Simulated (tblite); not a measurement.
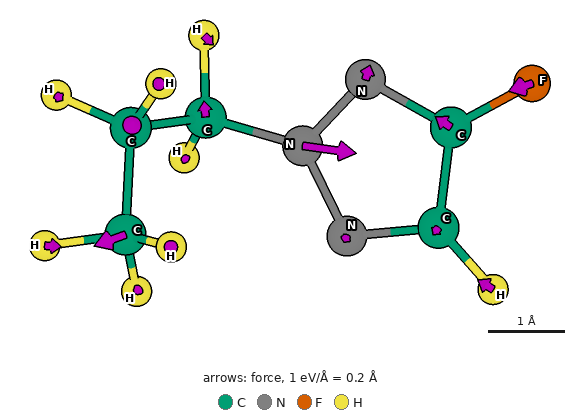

Starting geometry of C₅H₈FN₃ with the computed forces as purple arrows. A ball-and-stick model, seen at a tilt.

Level of theory: GFN2-xTB geometry optimisation, gas phase (tblite). 

Q: Is this structure relaxed? If not, where do the atoms go?

A: It isn't relaxed: the largest force vector, on an N atom, is 3.81 eV/Å. The final displacements have little in common with the starting forces (cosine between the two patterns 0.25). The energy falls by 74.9 kJ/mol in 91 geometry steps. The atom that moves furthest after the best rigid fit is an H atom (0.64 Å). Largest moves by element: H 0.64 Å, F 0.22 Å, N 0.15 Å, C 0.12 Å. Among the contacts that change: C–H 1.139 → 1.087 Å, C–F 1.371 → 1.324 Å, C–H 1.108 → 1.068 Å, C–N 1.359 → 1.324 Å. Among the angles between lasting bonds that change: N–N–N 108.3° → 115.1°, N–C–H 113.7° → 107.0°, C–C–H 103.5° → 110.1°. Groups turn about C–C by about 40°.
